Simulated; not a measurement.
# Run report: GdB$_{2}$, single-point calculation (part 1 of 3)

System: GdB$_{2}$ (slab, 12 atoms in the cell).
Method: DFT PBE+U, scalar-relativistic, plane waves, PAW, Ueff = 6 eV on Gd f, spin-polarised.

It belongs to a series of runs on one base structure; here: (1 0 0) slab cut from the bulk. Figures and captions count atoms from 1; the log counts them from 0 in places.

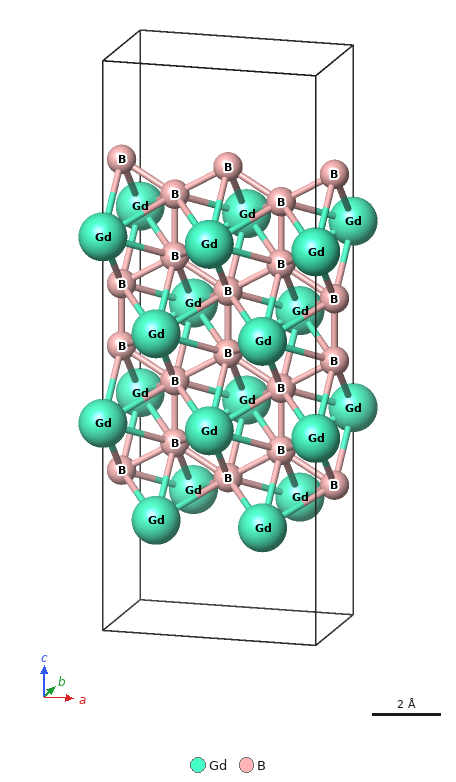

The structure (ball-and-stick view of the 2 × 1 repeat of the cell, with the vacuum cut short, seen slightly off an axis).

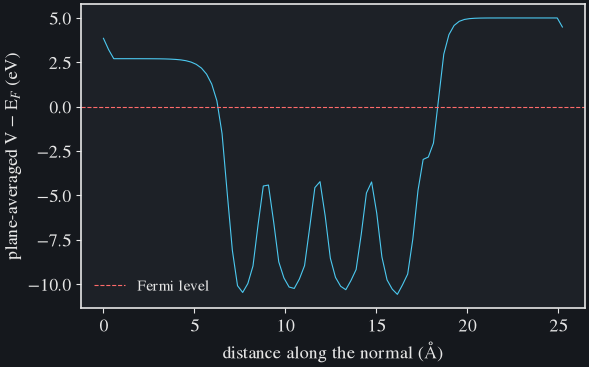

Plane average of the electrostatic potential energy of an electron across the cell, from the Fermi level. The vacuum level lies 4.99 eV above the Fermi level on the upper side and 2.70 eV on the lower.

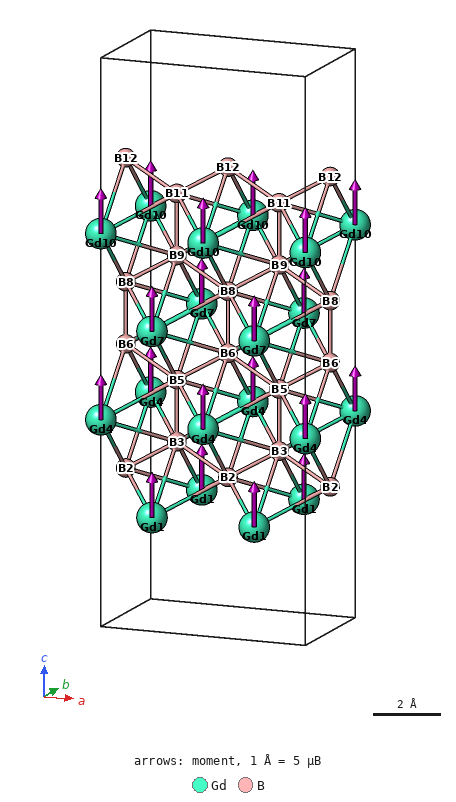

Magnetic moments of the sites as pink arrows (ball-and-stick view of the 2 × 1 repeat of the cell, with the vacuum cut short, seen slightly off an axis; atoms are numbered from 1 in the order of the input); small moments hardly show. The run is collinear, so the axis drawn is arbitrary. Site moments: Gd1 (7.11 μB); Gd10 (7.06 μB); Gd4, Gd7 (7.05 μB); B12 (0.15 μB); B2 (−0.05 μB). They are counted near the atoms and needn't add up to the moment of the cell.

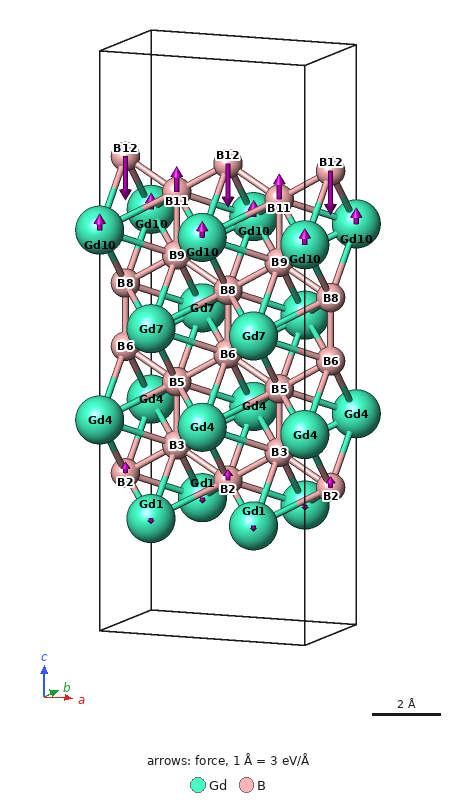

Forces on the atoms as pink arrows (ball-and-stick view of the 2 × 1 repeat of the cell, with the vacuum cut short, seen slightly off an axis; atoms are numbered from 1 in the order of the input); the smallest are left out. The largest act on B12 (4.01 eV/Å); B11 (2.34 eV/Å); Gd10 (1.52 eV/Å). The geometry is not a stationary point of this energy.

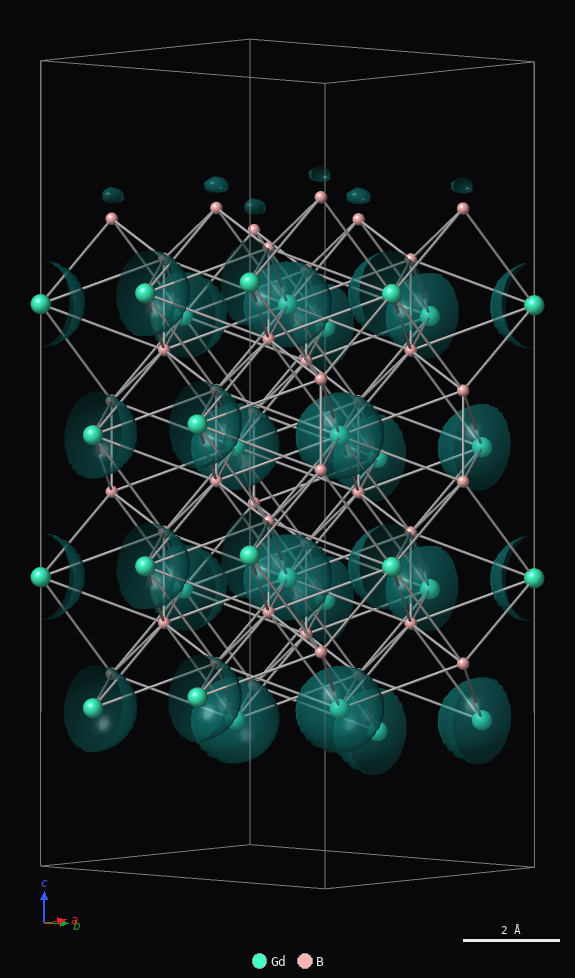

Isosurface of the magnetisation density (up minus down) at +0.2 e/Å³ (teal), seen at an oblique angle. Sticks mark near contacts. The cell of the calculation (12 atoms) carries 29.4 μB net. Core electrons are frozen (PAW), so the fields are smoothed inside the atomic spheres.

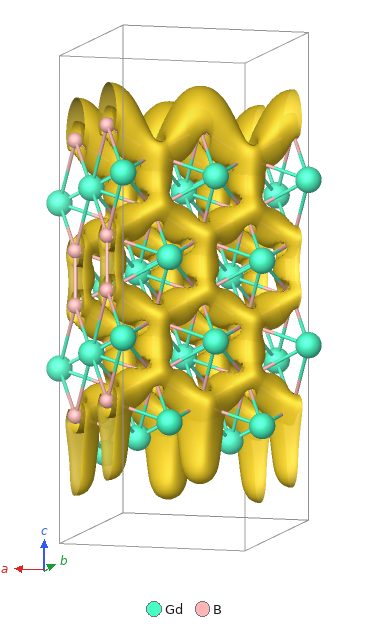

Isosurface of the electron localisation function at 0.65 (yellow), seen at an oblique angle. Core shells and regions of very low density are left out. Sticks mark near contacts. Counts are for one cell; the picture repeats the cell along the surface. Gd–B (2.75 Å): the ELF peaks at about 0.60 in the valence shell of B, 0.8 Å from its nucleus, and drops to about 0.10 between the two atoms (no shared pair; the contact is polar).

The input and output of the run follow.

Input:
```yaml
crystal:
  lattice:
    - [3.3085613564, 0.0, 0.0]
    - [0.0, 3.9586318477, 0.0]
    - [0.0, 0.0, 25.5060933437]
  atoms:
    - { symbol: Gd, position: [0.5, 0.0, 0.2940473831], spin: 7.77 }
    - { symbol: B, position: [0.0, 0.5, 0.3314933134] }
    - { symbol: B, position: [0.5, 0.5, 0.3689392438] }
    - { symbol: Gd, position: [0.0, 0.0, 0.4063851741], spin: 7.77 }
    - { symbol: B, position: [0.5, 0.5, 0.4438311045] }
    - { symbol: B, position: [0.0, 0.5, 0.4812770348] }
    - { symbol: Gd, position: [0.5, 0.0, 0.5187229652], spin: 7.77 }
    - { symbol: B, position: [0.0, 0.5, 0.5561688955] }
    - { symbol: B, position: [0.5, 0.5, 0.5936148259] }
    - { symbol: Gd, position: [0.0, 0.0, 0.6310607562], spin: 7.77 }
    - { symbol: B, position: [0.5, 0.5, 0.6685066866] }
    - { symbol: B, position: [0.0, 0.5, 0.7059526169] }
basis:
  ecutwfc: 420
kpoints:
  mp_grid: { grid: [8, 7, 1] }
hamiltonian:
  xc: pbe
  hubbard: { sites: [{ species: Gd, l: f, u_eff: 6.0 }] }
scf:
  occupations: { method: gaussian, width: 0.1 }
  lower_state_search: "off"
output:
  forces: true
  eigenvalues: true
  hubbard: { sites: [{ species: Gd, l: f }] }
  populations: true
  write_density: true
  write_potential: true
  elf: true
  volumetric_format: npy
magnetization:
  spin_polarized: true
efield:
  axis: 3
  dipole_correction: true
  ramp_width: 0.04
```

Launched with:
```bash
dft run input.yaml --threads 4 --pin off --max-ram 10240MiB --backend cpu --events-out ev --progress --plain --runs-dir out
```

What the program printed:
```
Gd: projections on atomic orbitals take those of the free atom [Kr 4d10] 4f7 5s2 5p6 5d1 6s2, of charge +0.00 (hamiltonian.pseudopotentials.projection_atoms); the dataset's partial waves leave at most 2.5e-4 of an orbital's norm unspanned inside its sphere
B: projections on atomic orbitals take those of the free atom [He] 2s2 2p1, of charge +0.00 (hamiltonian.pseudopotentials.projection_atoms); the dataset's partial waves leave at most 3.0e-9 of an orbital's norm unspanned inside its sphere
Engine: dft, aarch64-unknown-linux-gnu
Pseudopotentials: kind: paw
Pseudopotential: Gd, paw, valence charge 18, recommended cutoff 420 eV (normal), Gd.paw
Pseudopotential: B, paw, valence charge 3, recommended cutoff 420 eV (normal), B.paw
Functional definition: PBE
  parameter kappa = 0.804
  parameter beta = 0.06672455060314922
  exchange = pbe_x(kappa = kappa, mu = beta*pi^2/3)
  correlation = pbe_c(beta = beta)
Crystal: 12 atoms, lattice volume = 334.063 Å³
Basis set: ecut = 420 eV, 6591 PW (Γ), exchange–correlation on 48×54×360 points (8 copies of the dense FFT grid, shifted against one another)
Bands: 77, of which v1, the nominal top of the filled ones, is band 48 counted from 1 (47 counted from 0)
Symmetry: 4 space group operations
k-points: 20 of 56
Non-local potential: Gd, projectors of the file, l = 0: 3, l = 1: 2, l = 2: 2, l = 3: 3
Non-local potential: B, projectors of the file, l = 0: 2, l = 1: 2, l = 2: 1
PAW form: soft (Blöchl's): semilocal exchange-correlation on the pseudo side does not see the compensation charge
PAW one-centre angular grid: Gd, 590 points (default); XC on 64 Gauss nodes
PAW one-centre angular grid: B, 110 points (default); XC on 64 Gauss nodes
Initial density: superposition of atomic densities (neutral atoms: chi_scale 0, normalization atom)
Starting moments: Σ|m| = 31.08 μB on 4 of 12 sites
Initial wavefunctions: pseudopotential atomic-orbital guess
Functional: x = pbe(κ = 0.804, μ = 0.2195149727645171), c = pbe(β = 0.06672455060314922)
```

Run time: the PBE+U single point behind this (12 atoms in its input) took 2.2 min of wall time on 4 threads of Arm Neoverse V2, with a peak memory of 1.4 GiB. The host was shared, so the time is rough. The program was a development build.
